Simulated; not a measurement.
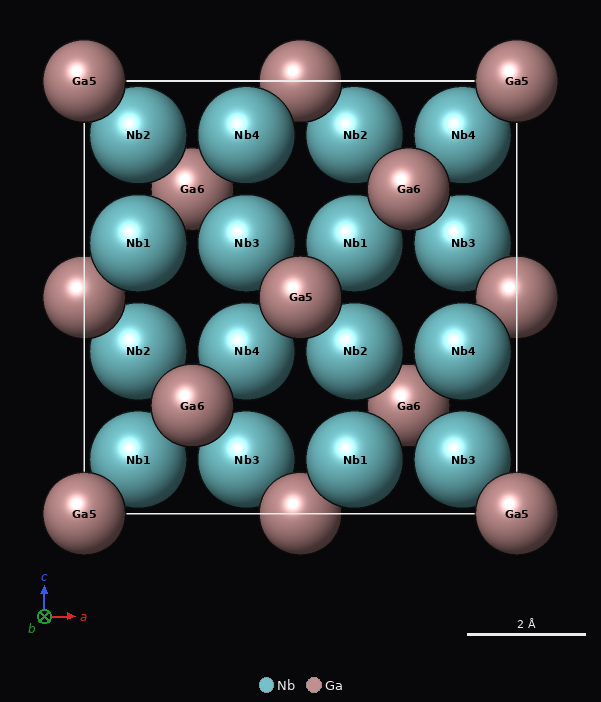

Figure 1. The input geometry (spheres-only view of the cell 4 times as large as that of the calculation, set on its symmetry axes, along the b axis; atoms are numbered from 1 in the order of the input).

**Run report: Nb2Ga, single-point calculation**

Nb2Ga (Fd-3m, 6 atoms in the cell), computed with DFT PBE, scalar-relativistic, plane waves, PAW, no spin polarisation.

The structure was made by swapping elements on the sites of another compound; it need not be a known phase. It belongs to a series of runs on one base structure; here: cubic Laves (C15) type (Fd-3m, No. 227). Figures and captions count atoms from 1; the log counts them from 0 in places.

**Input file**
```yaml
crystal:
  lattice:
    - [0.0, 3.6773928631, 3.6773928631]
    - [3.6773928631, 0.0, 3.6773928631]
    - [3.6773928631, 3.6773928631, 0.0]
  atoms:
    - { symbol: Nb, position: [0.625, 0.625, 0.625] }
    - { symbol: Nb, position: [0.125, 0.625, 0.625] }
    - { symbol: Nb, position: [0.625, 0.625, 0.125] }
    - { symbol: Nb, position: [0.625, 0.125, 0.625] }
    - { symbol: Ga, position: [0.0, 0.0, 0.0] }
    - { symbol: Ga, position: [0.25, 0.25, 0.25] }
basis:
  ecutwfc: 420
kpoints:
  mp_grid: { grid: [4, 4, 4] }
hamiltonian:
  xc: pbe
scf:
  occupations: { method: gaussian, width: 0.1 }
  lower_state_search: "off"
output:
  forces: true
  stress: true
  eigenvalues: true
```

Launch command:
```bash
dft run input.yaml --threads 1 --pin off --max-ram 2560MiB --backend cpu --events-out ev --progress --plain --runs-dir out
```

**Log**
```
Engine: dft, aarch64-unknown-linux-gnu
Pseudopotentials: kind: paw
Pseudopotential: Nb, paw, valence charge 13, recommended cutoff 420 eV (normal), Nb.paw
Pseudopotential: Ga, paw, valence charge 13, recommended cutoff 420 eV (normal), Ga.paw
Functional definition: PBE
  parameter kappa = 0.804
  parameter beta = 0.06672455060314922
  exchange = pbe_x(kappa = kappa, mu = beta*pi^2/3)
  correlation = pbe_c(beta = beta)
Crystal: 6 atoms, lattice volume = 99.460 Å³
Basis set: ecut = 420 eV, 1917 PW (Γ), exchange–correlation on 72×72×72 points (8 copies of the dense FFT grid, shifted against one another)
Bands: 47, of which v1, the nominal top of the filled ones, is band 39 counted from 1 (38 counted from 0)
Symmetry: 48 space group operations
Space group: Fd-3m (ITA 227), of the structure as read, at distance tolerance 4.6e-5 Å
k-points: 8 of 64
Non-local potential: Nb, projectors of the file, l = 0: 3, l = 1: 2, l = 2: 2, l = 3: 1
Non-local potential: Ga, projectors of the file, l = 0: 2, l = 1: 2, l = 2: 3, l = 3: 1
PAW form: soft (Blöchl's): semilocal exchange-correlation on the pseudo side does not see the compensation charge
PAW one-centre angular grid: Nb, 590 points (default); XC on 64 Gauss nodes
PAW one-centre angular grid: Ga, 590 points (default); XC on 64 Gauss nodes
Initial density: superposition of atomic densities (neutral atoms: chi_scale 0, normalization atom), corrected by the library's trained network
Initial wavefunctions: pseudopotential atomic-orbital guess
Functional: x = pbe(κ = 0.804, μ = 0.2195149727645171), c = pbe(β = 0.06672455060314922)
SCF iter   1: F=—  HF=-25772.291000 eV  |F-HF|=—  |Δ(HF+E_count)|=         —  Δρ=7.02e-3  dr2=5.96e-2  ethr=1.77e-3  ⟨swp⟩=5.8  Hψ=1465  notcnv=0
preconditioner: auto → Kerker (q_TF=auto, 2.620 Å⁻¹)  [metal: Δε(μ)=0.037 eV  Ē_g=9.889 eV  σ=0.100 eV  W_gap=0.21  n_scr=26 (ndim 8)  ℏωp=25.3 eV  f_vac=0.000  D(μ)=9.21/eV (n_scr^D=112)]
SCF iter   2: F=—  HF=-25772.279739 eV  |F-HF|=—  |Δ(HF+E_count)|=   1.13e-2  Δρ=4.23e-3  dr2=2.30e-2  ethr=7.64e-5  ⟨swp⟩=1.0  Hψ=440  notcnv=0
SCF iter   3: F=—  HF=-25772.274346 eV  |F-HF|=—  |Δ(HF+E_count)|=   5.39e-3  Δρ=1.20e-3  dr2=1.71e-3  ethr=2.94e-5  ⟨swp⟩=2.0  Hψ=547  notcnv=0
SCF iter   4: F=—  HF=-25772.273412 eV  |F-HF|=—  |Δ(HF+E_count)|=   9.35e-4  Δρ=4.52e-4  dr2=2.33e-4  ethr=2.19e-6  ⟨swp⟩=2.0  Hψ=531  notcnv=0
SCF iter   5: F=—  HF=-25772.273362 eV  |F-HF|=—  |Δ(HF+E_count)|=   5.01e-5  Δρ=8.70e-5  dr2=4.77e-6  ethr=2.99e-7  ⟨swp⟩=2.0  Hψ=546  notcnv=0
SCF iter   6: F=—  HF=-25772.273344 eV  |F-HF|=—  |Δ(HF+E_count)|=   1.75e-5  Δρ=1.96e-5  dr2=2.65e-7  ethr=6.11e-9  ⟨swp⟩=2.0  Hψ=543  notcnv=0
SCF iter   7: F=-25772.273344 eV  HF=-25772.273344 eV  |F-HF|=2.41e-9  |Δ(HF+E_count)|=   5.89e-8  Δρ=2.91e-6  dr2=5.24e-9  ethr=1.28e-10  ⟨swp⟩=8.1  Hψ=1401  notcnv=0
SCF 1 converged in 7 iterations: F = -25772.273344 eV  dr2 = 5.24e-9
  greatest PAW one-centre occupation: 0.998 electrons in one spin orbital (limit 2), on the Nb atom at site 2 (counted from 0), in its partial waves of l = 0
```

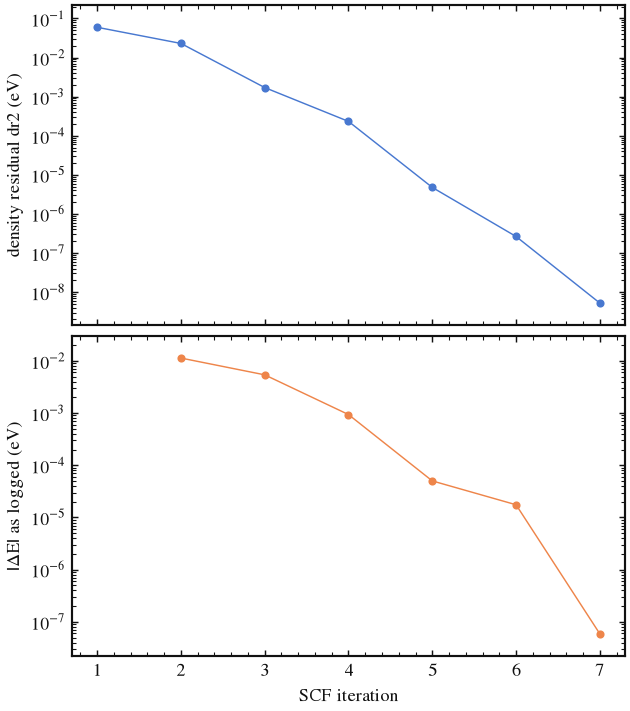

Figure 2. Convergence of the self-consistent field: density residual dr2 and size of the energy change against the SCF iteration. The residual falls at every step.

```
SCF converged after 7 iterations
Free energy (F): -25772.273344 eV
Harris-Foulkes:  -25772.273344 eV  (|F-HF|=2.41e-9)
Internal energy: -25772.222451 eV  (E = F + TS)
E sigma→0 (E₀):  -25772.247898 eV
Entropy (-TS):   -0.050893 eV (-8.482 meV/atom)
Fermi energy:    17.243083 eV
--- Per-component energies (eV) ---
  E_band       = -203.730363
  E_kinetic    = 1839.536681
  E_local      = -6146.027976  (includes V_loc(G=0)·N_el)
  E_nonlocal   = 1335.922847
  E_hartree    = 2500.761604
  E_xc         = -848.509911
  E_vxc        = -978.979810  (∫ρ·V_xc dr)
  E_paw        = -16273.717340  (= ΣΔE_a)
  E_vpaw       = -1255.705237  (= ΣTr[D̂ρ^β])
  E_aug_tail   = -0.000223  (compensation charges beyond the density's cutoff)
  E_ewald      = -8180.188133
  E_smearing   = -0.050893  (= −TS)
  E_closure    = -0.000000  (closes the sum)
  Σ components = -25772.273344   (vs F -25772.273344, Δ=0.00e0)
--- Forces (eV/Å), atoms counted from 1 ---
  atom   1  Nb     0.00000000     0.00000000    -0.00000000
  atom   2  Nb     0.00000000     0.00000000    -0.00000000
  atom   3  Nb     0.00000000    -0.00000000     0.00000000
  atom   4  Nb     0.00000000    -0.00000000    -0.00000000
  atom   5  Ga    -0.00000000     0.00000000     0.00000000
  atom   6  Ga     0.00000000    -0.00000000    -0.00000000
  max |Σ_I F_I| component: 4.63e-18 eV/Å
--- Stress (GPa, compression-positive) ---
       20.763273      -0.000000      -0.000000
        0.000000      20.763273       0.000000
       -0.000000       0.000000      20.763273
  P = ⅓ Tr σ = 20.7633 GPa (207.633 kbar)
--- Band table (eV; the first three rows and the last of 8) ---
  k-point 0: bands = ["-37.7480", "-37.1520", "-37.1520", "-37.1520", "-15.6480", "-14.3638", "-14.3638", "-14.3638", "-13.9435", "-13.9435", "-12.8147", "-12.8147", "-12.8147", "-12.3836", "-12.3836", "-12.3836", "2.5942", "2.5942", "2.5942", "2.5983", "2.5983", "2.6639", "2.6639", "2.6763", "2.6763", "2.6763", "7.8775", "11.3591", "12.6145", "12.6145", "12.6145", "13.8702", "13.8702", "13.8702", "14.2441", "14.9190", "14.9190", "17.9081", "17.9081", "17.9081", "20.2625", "20.2625", "20.2625", "20.3711", "20.3711", "20.3711", "20.6913"]
  k-point 1: bands = ["-37.6887", "-37.2182", "-37.1524", "-37.1524", "-15.4005", "-14.2698", "-14.2555", "-14.2555", "-13.8624", "-13.8624", "-12.9971", "-12.9971", "-12.8214", "-12.8143", "-12.4273", "-12.4273", "2.5852", "2.5852", "2.5991", "2.6076", "2.6076", "2.6560", "2.6560", "2.6655", "2.6799", "2.6799", "8.4550", "11.4637", "12.0201", "13.1822", "13.1822", "13.6127", "14.2359", "14.2359", "15.2279", "15.2279", "16.1070", "16.6251", "17.2328", "17.2328", "18.9604", "18.9604", "19.4646", "20.1065", "20.4126", "20.4126", "20.7629"]
  k-point 2: bands = ["-37.6049", "-37.3087", "-37.1528", "-37.1528", "-15.1294", "-14.1738", "-14.1738", "-13.8027", "-13.6536", "-13.5345", "-13.5345", "-13.4176", "-13.4176", "-12.8139", "-12.4529", "-12.4529", "2.5917", "2.5917", "2.5917", "2.6000", "2.6000", "2.6530", "2.6530", "2.6667", "2.6800", "2.6800", "9.6036", "10.3137", "12.3683", "13.4920", "14.3471", "14.3471", "14.4299", "14.4299", "15.1591", "15.1591", "16.5578", "17.3334", "17.3350", "17.3350", "17.4075", "17.4075", "18.9547", "19.9611", "20.1972", "20.1972", "20.4630"]
  k-point 7: bands = ["-37.4586", "-37.4586", "-37.1535", "-37.1535", "-14.5148", "-14.5148", "-13.9906", "-13.9906", "-13.5650", "-13.5650", "-13.5371", "-13.5371", "-13.0646", "-13.0646", "-12.6627", "-12.6627", "2.5740", "2.5740", "2.6188", "2.6188", "2.6236", "2.6236", "2.6385", "2.6385", "2.6951", "2.6951", "10.3226", "10.3226", "13.2936", "13.2936", "14.5937", "14.5937", "14.7401", "14.7401", "15.1993", "15.1993", "15.9089", "15.9089", "16.8193", "16.8193", "17.8527", "17.8527", "18.4313", "18.4313", "19.3358", "19.3358", "20.7605"]
```

**Key numbers**

| quantity | value |
| --- | --- |
| outcome | converged |
| space group (tolerance 0.01 Å) | Fd-3m (227) |
| electrons treated | 78 |
| free energy | −25772.2733 eV |
| Fermi energy | 17.243 eV |
| gap on the k-point mesh | none (metallic) |
| pressure | 20.76 GPa |
| largest force (length of the vector) | under 0.001 eV/Å |
| hardware | 1 thread of Arm Neoverse V1, 24 GiB of memory available, shared host |
| wall time | 2.8 s |
| peak memory | 0.36 GiB |

**Notes**

The cell is under a pressure of 21 GPa at this level, so it is not at its equilibrium volume.
